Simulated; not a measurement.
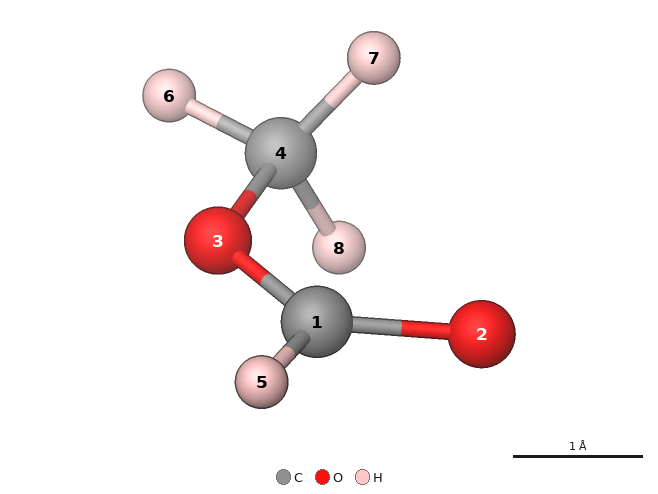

Source: calculation with the program.

Orthographic view. Depth is shown by fading: the farther an atom, the more it takes the colour of the background. Charge +1, doublet. Geometry: a fixed input geometry, not necessarily a minimum.

Give the geometry as a Z-matrix, atoms in numerical order, with these reference atoms: 2 to 1; 3 to 1, 2; 4 to 3, 1, 2; 5 to 1, 3, 4; 6 to 4, 3, 1; 7 to 4, 6, 3; 8 to 4, 6, 7.

```
C  
O    1   1.302
O    1   1.253   2   122.7
C    3   1.451   1   121.7   2    -0.2
H    1   1.063   3   117.5   4   179.7
H    4   1.074   3   105.1   1  -179.8
H    4   1.079   6   111.9   3  -117.3
H    4   1.079   6   111.9   7  -125.3
```
